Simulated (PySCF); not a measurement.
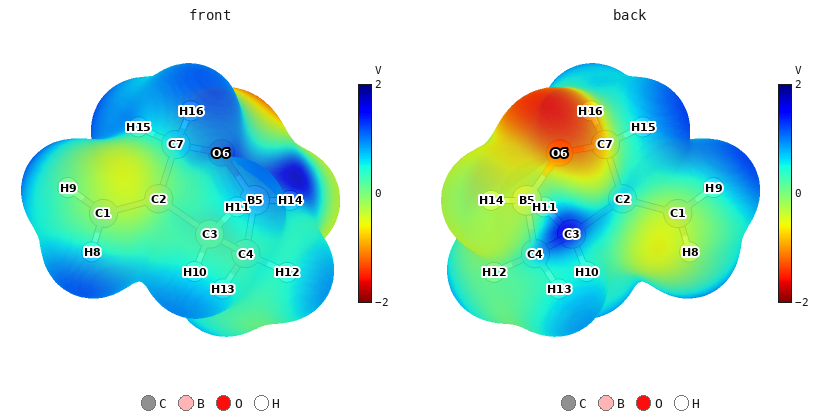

C$_{5}$H$_{9}$BO. The electrostatic potential painted on the density surface at 0.004 e/bohr³, seen from the front and from behind; red is negative and blue positive.

Geometry: GFN2-xTB.

Method: PBE0/pcSseg-1, SCF density, gas phase, non-relativistic (PySCF 2.14.0).

Input

```
{"job": {"kind": "nmr", "xc": "PBE0", "basis": "pcSseg-1"}, "charge": 0, "multiplicity": 1}
C      2.008315    -0.196885    -0.693991
C      0.915002    -0.133978     0.047291
C      0.162794     1.132523     0.324911
C     -1.260236     0.996963    -0.242766
B     -1.874182    -0.427304     0.130200
O     -1.111881    -1.434693     0.530949
C      0.295639    -1.357768     0.667347
H      2.453666     0.687375    -1.117543
H      2.510614    -1.128325    -0.895269
H      0.684665     1.989566    -0.105264
H      0.098145     1.278423     1.407529
H     -1.878784     1.824007     0.108943
H     -1.216887     1.091650    -1.331744
H     -3.020975    -0.669299     0.061841
H      0.711280    -2.269288     0.223392
H      0.515227    -1.374023     1.745147
```

Run with:

```sh
OMP_NUM_THREADS=1 python probes_run.py task.json out
```

**Which sites attract a positive test charge, and which a negative one?**

A positive charge is drawn to the negative regions and a negative charge to the positive ones. The most negative region (about −1.5 V) lies over O6, the most positive (about +1.5 V) over B5. O6 is a likely acceptor of a hydrogen bond.

The PBE0/pcSseg-1 NMR shielding run behind this (16 atoms in its input) took 47 s of wall time on one thread of Arm Neoverse N1, with a peak memory of 0.74 GiB. The host was shared with other jobs.
